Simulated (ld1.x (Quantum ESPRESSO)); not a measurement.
# An RRKJ potential for Re, from input to tests

Do these settings give a usable potential? It is generated, then checked for transferability, scattering, ghosts and hardness.

The numbers are computed with ld1.x (Quantum ESPRESSO) 7.5 (PBEsol, scalar-relativistic, spin-unpolarised reference atom).

## 1. The atom and the settings

The settings as typed:

| Item | Value |
| --- | --- |
| element | rhenium (Re, Z = 75) |
| type | norm-conserving RRKJ (Kleinman–Bylander form) |
| frozen core | [Xe] |
| valence charge | 21 |
| reference configuration | 4f14 5d5 6s2 6p0 |
| partial waves | 6p (bound, empty): rc 2.60 bohr; 5d (bound): rc 2.45 bohr; 4f (bound): rc 0.90 bohr; 6s (bound): rc 2.40 bohr |
| local potential | the s channel |
| core correction | Bessel-smoothed model core inside 0.70 bohr |

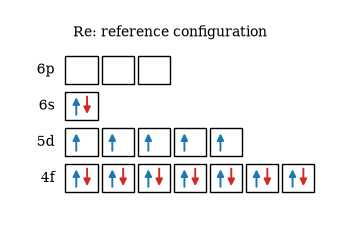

The outer shells as boxes. The arrows follow Hund's rule for the drawing; the calculation itself is spin-unpolarised.

## 2. Generating the potential

File Re.in:

```
 &input
   title='Re', zed=75., rel=1, dft='PBESOL', iswitch=3,
   config='[Xe] 4f14 5d5 6s2 6p0',
   nld=4, rlderiv=2.85, eminld=-5.0, emaxld=5.0, deld=0.02
 /
 &inputp
   pseudotype=2, tm=.false., rho0=0.005, lloc=0,
   nlcc=.true., new_core_ps=.true., rcore=0.70,
   file_pseudopw='Re.UPF', file_wfcaegen='ae.wfc', file_wfcncgen='nc.wfc', file_beta='beta', file_chi='chi'
 /
4
6P  2  1   0.00   0.00  2.60  2.60  0.0
5D  3  2   5.00   0.00  2.45  2.45  0.0
4F  4  3  14.00   0.00  0.90  0.90  0.0
6S  1  0   2.00   0.00  2.40  2.40  0.0
 &test
   configts(1)='4f14 5d5 6s2 6p0'
 /
```

The run is started by

```sh
$ ld1.x < Re.in > Re.out
```

Output in Re.out (without the banner and most projector matrices):

```text
     Program LD1 v.7.5
     --------------------------- All-electron run ----------------------------

     Re
     scalar relativistic calculation

     atomic number is 75.00
     dft =PBESOL   lsd =0 sic =0 latt =0  beta=0.20 tr2=1.0E-14
     Exchange-correlation= PBESOL
                           (   1   4  10   8   0   0   0)
     mesh =1275 r(mesh) = 100.23444 a.u. xmin = -7.00 dx = 0.01250
     1 Ry =  13.60569312 eV, c = 137.03599908

     n l     nl                  e(Ry)          e(Ha)          e(eV)
     1 0     1S 1( 2.00)     -5265.5459     -2632.7729    -71641.4012
     2 0     2S 1( 2.00)      -912.9627      -456.4814    -12421.4910
     2 1     2P 1( 6.00)      -796.7506      -398.3753    -10840.3439
     3 0     3S 1( 2.00)      -211.3515      -105.6757     -2875.5831
     3 1     3P 1( 6.00)      -177.0919       -88.5460     -2409.4580
     4 0     4S 1( 2.00)       -44.0818       -22.0409      -599.7640
     4 1     4P 1( 6.00)       -32.8450       -16.4225      -446.8787
     3 2     3D 1(10.00)      -138.2590       -69.1295     -1881.1096
     5 0     5S 1( 2.00)        -6.2688        -3.1344       -85.2917
     5 1     5P 1( 6.00)        -3.4567        -1.7284       -47.0313
     4 2     4D 1(10.00)       -18.7546        -9.3773      -255.1689
     4 3     4F 1(14.00)        -3.1123        -1.5562       -42.3453
     5 2     5D 1( 5.00)        -0.3968        -0.1984        -5.3984
     6 0     6S 1( 2.00)        -0.4395        -0.2198        -5.9804
     6 1     6P 1( 0.00)        -0.0945        -0.0473        -1.2860

     final scf error:  6.8E-15 reached in  26 iterations

     Etot =  -33374.768986 Ry,  -16687.384493 Ha, -454086.864870 eV

     Ekin =   36886.628512 Ry,   18443.314256 Ha,  501868.147879 eV
     Encl =  -82633.710760 Ry,  -41316.855380 Ha,-1124288.910215 eV
     Eh   =   13023.373564 Ry,    6511.686782 Ha,  177192.024134 eV
     Exc  =    -651.060302 Ry,    -325.530151 Ha,   -8858.126668 eV

     normalization and overlap integrals

     s(1S/1S) =  1.000000  <r> =   0.0180  <r2> =    0.0004  r(max) =   0.0112
     s(2S/2S) =  1.000000  <r> =   0.0762  <r2> =    0.0069  r(max) =   0.0644
     s(2P/2P) =  1.000000  <r> =   0.0684  <r2> =    0.0057  r(max) =   0.0527
     s(3S/3S) =  1.000000  <r> =   0.1975  <r2> =    0.0446  r(max) =   0.1818
     s(3P/3P) =  1.000000  <r> =   0.1979  <r2> =    0.0454  r(max) =   0.1795
     s(4S/4S) =  1.000000  <r> =   0.4406  <r2> =    0.2192  r(max) =   0.4148
     s(4P/4P) =  1.000000  <r> =   0.4687  <r2> =    0.2499  r(max) =   0.4306
     s(3D/3D) =  1.000000  <r> =   0.1793  <r2> =    0.0377  r(max) =   0.1470
     s(5S/5S) =  1.000000  <r> =   1.0353  <r2> =    1.2042  r(max) =   0.9347
     s(5P/5P) =  1.000000  <r> =   1.2079  <r2> =    1.6547  r(max) =   1.0592
     s(4D/4D) =  1.000000  <r> =   0.5001  <r2> =    0.2897  r(max) =   0.4415
     s(4F/4F) =  1.000000  <r> =   0.5806  <r2> =    0.4194  r(max) =   0.4148
     s(5D/5D) =  1.000000  <r> =   1.9310  <r2> =    4.5384  r(max) =   1.4298
     s(6S/6S) =  1.000000  <r> =   3.0571  <r2> =   10.6852  r(max) =   2.5728
     s(6P/6P) =  1.000000  <r> =   4.7027  <r2> =   26.2056  r(max) =   3.6057

     ------------------------ End of All-electron run ------------------------

     --------------------- Generating NC pseudopotential ---------------------

      Generating local pot.: lloc=0, matching radius rcloc =   2.4000

      Computing core charge for nlcc:

       r > 0.70 : true rho core
      Core charge pseudized with two Bessel functions
      Integrated core pseudo-charge :  29.94

      Wfc   6P  rcut= 2.605  Estimated cut-off energy=       24.84 Ry
      This function has    0 nodes for 0 < r <    2.605

      Wfc   5D  rcut= 2.478  Estimated cut-off energy=       38.32 Ry
      This function has    0 nodes for 0 < r <    2.478

      Wfc   4F  rcut= 0.889  Estimated cut-off energy=      377.21 Ry
      This function has    0 nodes for 0 < r <    0.889

     ------------------- End of pseudopotential generation -------------------

     [... the all-electron block is printed once more ...]


     Computing logarithmic derivative in   2.86132

       Warning: n=4, l=3 expected 0 nodes, found 1
       Setting wfc to zero for this iteration
       (This warning will only be printed once per wavefunction)

     Computing logarithmic derivative in   2.86132
     Computing the partial wave expansion
       no projector for channel:   0
     R is outside the sphere for l=    1 j= 0.00
     R is outside the sphere for l=    2 j= 0.00
     R is outside the sphere for l=    3 j= 0.00

     ---------------------- Testing the pseudopotential ----------------------

     Re
     scalar relativistic calculation

     atomic number is 75.00   valence charge is 21.00
     dft =PBESOL   lsd =0 sic =0 latt =0  beta=0.20 tr2=1.0E-14
     mesh =1275 r(mesh) = 100.23444 xmin = -7.00 dx = 0.01250

     n l     nl             e AE (Ry)        e PS (Ry)    De AE-PS (Ry)
     4 3     4F   1(14.00)       -3.11232       -3.11232       -0.00000
     3 2     5D   1( 5.00)       -0.39678       -0.39678        0.00000
     1 0     6S   1( 2.00)       -0.43955       -0.43955        0.00000
     2 1     6P   1( 0.00)       -0.09452       -0.09452       -0.00000

     eps = 7.5E-15  iter = 15

     Etot =  -33374.768986 Ry,  -16687.384493 Ha, -454086.864870 eV
     Etotps =  -556.687638 Ry,    -278.343819 Ha,   -7574.121165 eV

     Ekin =     779.364598 Ry,     389.682299 Ha,   10603.795557 eV
     Encl =    -707.842014 Ry,    -353.921007 Ha,   -9630.681224 eV
     Ehrt =     411.884775 Ry,     205.942388 Ha,    5603.977856 eV
     Ecxc =    -174.276383 Ry,     -87.138192 Ha,   -2371.150988 eV
     (Ecc =    -104.309518 Ry,     -52.154759 Ha,   -1419.203288 eV)
     Epseu=    -865.818614 Ry,    -432.909307 Ha,  -11780.062367 eV

     ---------------------- End of pseudopotential test ----------------------
```

Run time: 1.7 s. Hardware: 1 thread of Neoverse-V2, shared host. (Generation and the later configuration tests together.)

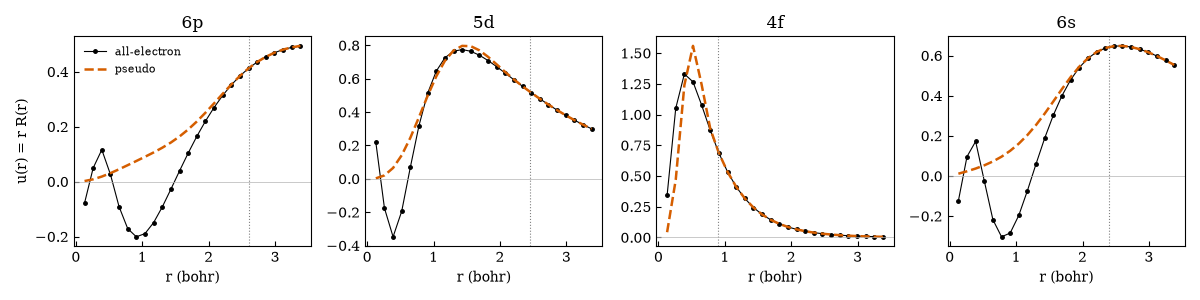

All-electron and pseudo partial waves (6p, 5d, 4f, 6s), with the matching radii dotted. The curves join 26 sampled radii, too few to resolve the innermost nodes.

## 3. Transferability test

File Re.test.in:

```
 &input
   title='Re', zed=75., rel=1, dft='PBESOL', iswitch=2,
   config='[Xe] 4f14 5d5 6s2 6p0'
 /
 &test
   file_pseudo='Re.UPF', nconf=8,
   configts(1)='4f14 5d5 6s2 6p0',
   configts(2)='4f14 5d5 6s1 6p0',
   configts(3)='4f14 5d5 6s0 6p0',
   configts(4)='4f14 5d4 6s0 6p0',
   configts(5)='4f14 5d4 6s2 6p0',
   configts(6)='4f14 5d5 6s0 6p2',
   configts(7)='4f13 5d6 6s1 6p0',
   configts(8)='4f14 5d5.5 6s1.5 6p0'
 /
```

The run is started by

```sh
$ ld1.x < Re.test.in > Re.test.out
```

Re.test.out, the pseudopotential blocks, each with the warnings that came before it:

```text
     Warning: n=4, l=3 expected 0 nodes, found 1
     ---------------------- Testing the pseudopotential ----------------------

     Re
     scalar relativistic calculation

     atomic number is 75.00   valence charge is 21.00
     dft =PBESOL   lsd =0 sic =0 latt =0  beta=0.20 tr2=1.0E-14
     mesh =1275 r(mesh) = 100.23444 xmin = -7.00 dx = 0.01250

     n l     nl             e AE (Ry)        e PS (Ry)    De AE-PS (Ry)
     4 3     4F   1(14.00)       -3.11232       -3.11232       -0.00000
     3 2     5D   1( 5.00)       -0.39678       -0.39678        0.00000
     1 0     6S   1( 2.00)       -0.43955       -0.43955        0.00000
     2 1     6P   1( 0.00)       -0.09452       -0.09452       -0.00000

     eps = 2.6E-15  iter = 31

     Etot =  -33374.768986 Ry,  -16687.384493 Ha, -454086.864870 eV
     Etotps =  -556.687639 Ry,    -278.343819 Ha,   -7574.121176 eV

     Ekin =     779.364595 Ry,     389.682298 Ha,   10603.795511 eV
     Encl =    -707.842014 Ry,    -353.921007 Ha,   -9630.681223 eV
     Ehrt =     411.884776 Ry,     205.942388 Ha,    5603.977859 eV
     Ecxc =    -174.276383 Ry,     -87.138192 Ha,   -2371.150987 eV
     (Ecc =    -104.309518 Ry,     -52.154759 Ha,   -1419.203288 eV)
     Epseu=    -865.818612 Ry,    -432.909306 Ha,  -11780.062335 eV

     ---------------------- End of pseudopotential test ----------------------

     ---------------------- Testing the pseudopotential ----------------------

     Re
     [...]
     n l     nl             e AE (Ry)        e PS (Ry)    De AE-PS (Ry)
     4 3     4F   1(14.00)       -3.68404       -3.67100       -0.01304  !
     3 2     5D   1( 5.00)       -0.95461       -0.95427       -0.00034
     1 0     6S   1( 1.00)       -0.93554       -0.93664        0.00111
     2 1     6P   1( 0.00)       -0.50957       -0.51056        0.00099

     eps = 7.7E-15  iter = 19

     Etot =  -33374.086003 Ry,  -16687.043002 Ha, -454077.572420 eV
     Etotps =  -556.003954 Ry,    -278.001977 Ha,   -7564.819178 eV
     dEtot_ae =       0.682982 Ry
     dEtot_ps =       0.683684 Ry,   Delta E=      -0.000702 Ry

     [...]
     ---------------------- End of pseudopotential test ----------------------

     ---------------------- Testing the pseudopotential ----------------------

     Re
     [...]
     n l     nl             e AE (Ry)        e PS (Ry)    De AE-PS (Ry)
     4 3     4F   1(14.00)       -4.33376       -4.30950       -0.02426  !
     3 2     5D   1( 5.00)       -1.57624       -1.57798        0.00173
     1 0     6S   1( 0.00)       -1.47335       -1.47776        0.00440
     2 1     6P   1( 0.00)       -0.97572       -0.98033        0.00461

     eps = 7.2E-15  iter = 17

     Etot =  -33372.884760 Ry,  -16686.442380 Ha, -454061.228673 eV
     Etotps =  -554.799853 Ry,    -277.399926 Ha,   -7548.436544 eV
     dEtot_ae =       1.884226 Ry
     dEtot_ps =       1.887786 Ry,   Delta E=      -0.003560 Ry

     [...]
     ---------------------- End of pseudopotential test ----------------------

     ---------------------- Testing the pseudopotential ----------------------

     Re
     [...]
     n l     nl             e AE (Ry)        e PS (Ry)    De AE-PS (Ry)
     4 3     4F   1(14.00)       -5.31476       -5.34269        0.02793  !
     3 2     5D   1( 4.00)       -2.43189       -2.44919        0.01730  !
     1 0     6S   1( 0.00)       -2.15626       -2.16839        0.01213  !
     2 1     6P   1( 0.00)       -1.56594       -1.57871        0.01277  !

     eps = 7.2E-15  iter = 15

     Etot =  -33370.888725 Ry,  -16685.444363 Ha, -454034.071240 eV
     Etotps =  -552.794486 Ry,    -276.397243 Ha,   -7521.152137 eV
     dEtot_ae =       3.880260 Ry
     dEtot_ps =       3.893153 Ry,   Delta E=      -0.012892 Ry

     [...]
     ---------------------- End of pseudopotential test ----------------------

     ---------------------- Testing the pseudopotential ----------------------

     Re
     [...]
     n l     nl             e AE (Ry)        e PS (Ry)    De AE-PS (Ry)
     4 3     4F   1(14.00)       -3.90166       -3.93829        0.03662  !
     3 2     5D   1( 4.00)       -1.09542       -1.10254        0.00712  !
     1 0     6S   1( 2.00)       -1.00932       -1.00943        0.00010
     2 1     6P   1( 0.00)       -0.55515       -0.55408       -0.00106

     eps = 8.9E-15  iter = 18

     Etot =  -33374.033878 Ry,  -16687.016939 Ha, -454076.863221 eV
     Etotps =  -555.949371 Ry,    -277.974685 Ha,   -7564.076530 eV
     dEtot_ae =       0.735108 Ry
     dEtot_ps =       0.738268 Ry,   Delta E=      -0.003160 Ry

     [...]
     ---------------------- End of pseudopotential test ----------------------

     ---------------------- Testing the pseudopotential ----------------------

     Re
     [...]
     n l     nl             e AE (Ry)        e PS (Ry)    De AE-PS (Ry)
     4 3     4F   1(14.00)       -3.34825       -3.34171       -0.00654  !
     3 2     5D   1( 5.00)       -0.60801       -0.60974        0.00173
     1 0     6S   1( 0.00)       -0.59114       -0.59174        0.00060
     2 1     6P   1( 2.00)       -0.20536       -0.20512       -0.00025

     eps = 4.6E-15  iter = 30

     Etot =  -33374.036738 Ry,  -16687.018369 Ha, -454076.902138 eV
     Etotps =  -555.954402 Ry,    -277.977201 Ha,   -7564.144990 eV
     dEtot_ae =       0.732247 Ry
     dEtot_ps =       0.733236 Ry,   Delta E=      -0.000989 Ry

     [...]
     ---------------------- End of pseudopotential test ----------------------

     ---------------------- Testing the pseudopotential ----------------------

     Re
     [...]
     n l     nl             e AE (Ry)        e PS (Ry)    De AE-PS (Ry)
     4 3     4F   1(13.00)       -4.39854       -4.78752        0.38898  !
     3 2     5D   1( 6.00)       -1.04716       -1.07606        0.02890  !
     1 0     6S   1( 1.00)       -0.95433       -0.94320       -0.01113  !
     2 1     6P   1( 0.00)       -0.51514       -0.50599       -0.00914  !

     eps = 4.1E-15  iter = 21

     Etot =  -33371.043942 Ry,  -16685.521971 Ha, -454036.183071 eV
     Etotps =  -552.792079 Ry,    -276.396039 Ha,   -7521.119384 eV
     dEtot_ae =       3.725043 Ry
     dEtot_ps =       3.895560 Ry,   Delta E=      -0.170516 Ry

     [...]
     ---------------------- End of pseudopotential test ----------------------

     ---------------------- Testing the pseudopotential ----------------------

     Re
     [...]
     n l     nl             e AE (Ry)        e PS (Ry)    De AE-PS (Ry)
     4 3     4F   1(14.00)       -3.02741       -3.00730       -0.02010  !
     3 2     5D   1( 5.50)       -0.34423       -0.34188       -0.00234
     1 0     6S   1( 1.50)       -0.41484       -0.41573        0.00090
     2 1     6P   1( 0.00)       -0.08428       -0.08518        0.00090

     eps = 9.0E-15  iter = 24

     Etot =  -33374.740675 Ry,  -16687.370337 Ha, -454086.479679 eV
     Etotps =  -556.658344 Ry,    -278.329172 Ha,   -7573.722600 eV
     dEtot_ae =       0.028311 Ry
     dEtot_ps =       0.029295 Ry,   Delta E=      -0.000984 Ry

     [...]
     ---------------------- End of pseudopotential test ----------------------
```

Excitation and ionisation energies from 4f14 5d5 6s2 6p0, with the error of the potential.

| valence configuration | charge | ΔE all-electron (eV) | error AE − PS (meV) |
| --- | --- | --- | --- |
| 4f14 5d5 6s1 6p0 | +1 | 9.292 | -9.6 |
| 4f14 5d5 6s0 6p0 | +2 | 25.636 | -48 |
| 4f14 5d4 6s0 6p0 | +3 | 52.794 | -175 |
| 4f14 5d4 6s2 6p0 | +1 | 10.002 | -43 |
| 4f14 5d5 6s0 6p2 | 0 | 9.963 | -13 |
| 4f13 5d6 6s1 6p0 | +1 | 50.682 | -2320 |
| 4f14 5d5.5 6s1.5 6p0 | 0 | 0.385 | -13 |

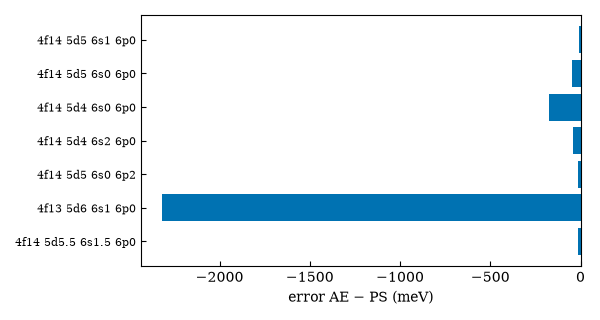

Error of the potential in each test configuration.

## 4. Scattering by logarithmic derivatives

Taken from the files of the generation run. The phase is arctan(r·u′/u) with u = r·R, unwrapped, with energies in Ry. A pole is an energy at which the radial function vanishes at the test radius. The pseudo phase is shifted by a multiple of π to meet the all-electron one at the reference energy. Levels narrower than the energy grid can be missing from the poles. The last column is the largest difference on the grid between −1 and +1 Ry.

| channel | radius (bohr) | reference (Ry) | poles AE | poles PS | window around the reference with phases within 0.05 rad (Ry) | largest difference near zero (rad) |
| --- | --- | --- | --- | --- | --- | --- |
| s | 2.86 | -0.44 | 1.26 | 1.17 | below 2.4 | 0.010 |
| p | 2.86 | -0.09 | -3.42, 2.70 | 2.24 | -3.2 to 2.2 | 0.042 |
| d | 2.86 | -0.40 | -0.03 | -0.02 | below 1.1 | 0.038 |
| f | 2.86 | -3.11 | -3.11, 3.20 | -3.11 | below 0.3 | 0.204 |

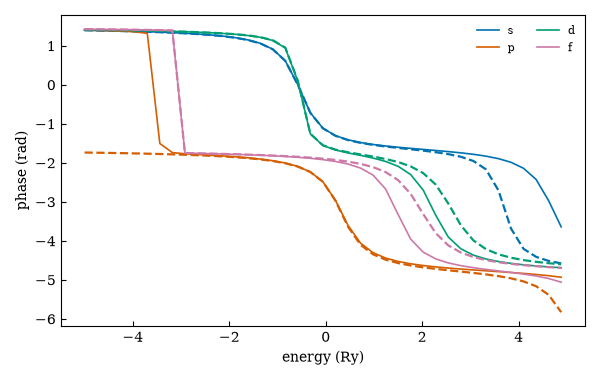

Phases by channel: all-electron solid, pseudo dashed.

## 5. Plane-wave convergence, by spherical Bessel functions

This step uses the generator's waves and projectors in a separate script. Basis: spherical Bessel functions vanishing at 20 bohr, q² up to the cutoff; potential fixed at the reference.

All-electron valence levels (Ry): 6p -0.0945, 5d -0.3968, 4f -3.1123, 6s -0.4395. The lowest levels of each channel (Ry) by cutoff; the last column sums, over occupied levels, occupation times the distance from the level at 400 Ry. A positive value at high cutoff is not a bound level.

```
cutoff (Ry)     p #1     d #1     f #1     s #1  Σ f·Δε (mRy)
          8  -0.0907  -0.0222   0.1120  -0.4347       47017.1
         18  -0.0945  -0.3759   0.1120  -0.4393       45239.8
         35  -0.0945  -0.3968   0.1120  -0.4395       45134.9
         55  -0.0945  -0.3968   0.1120  -0.4395       45134.7
         90  -0.0945  -0.3968   0.1120  -0.4395       45134.7
        140  -0.0945  -0.3968   0.1120  -0.4395       45134.7
        230  -0.0945  -0.3968  -3.0176  -0.4395        1320.9
        400  -0.0945  -0.3968  -3.1119  -0.4395           0.0
```

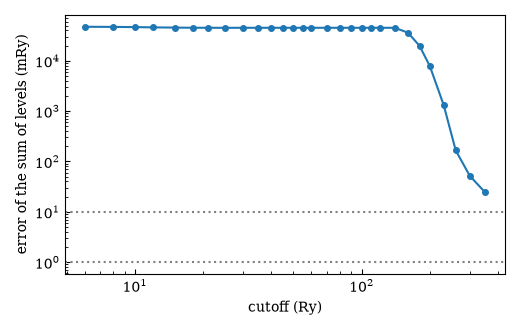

Occupation-weighted error of the valence levels against the cutoff; the dotted lines mark 10 and 1 mRy.

The sum stays within 10 mRy only somewhere over 300 Ry and within 1 mRy only somewhere over 300 Ry. The sum leaves out empty levels, which can need more. Ghost test: no level below the all-electron spectrum of its channel (p, d, f, s tested).

## 6. Results

| quantity | value |
| --- | --- |
| cutoffs for 10 and 1 mRy, occupied levels | over 300 Ry and over 300 Ry |
| bound ghosts | none found |
| largest test error (AE − PS) | -2320 meV, for 4f13 5d6 6s1 6p0 |
| largest phase difference near zero energy, channels read | 0.204 rad |

What this shows: By total energies transferability is poor: the largest error is 2320 meV on 50.7 eV, for 4f13 5d6 6s1 6p0. That test lies far up in energy; among those under 40 eV, nearer to bonding, the largest error is 48 meV. It counts as very hard, with over 300 Ry needed at the looser tolerance. The slowest occupied level is 4f: taken alone it needs over 300 Ry to come within 1 mRy, against 25 Ry for 5d. It is free of bound ghosts as far as tested. Near zero energy the largest phase difference among the channels read is 0.20 rad, in the f channel. All of this concerns the isolated atom, not yet a solid.
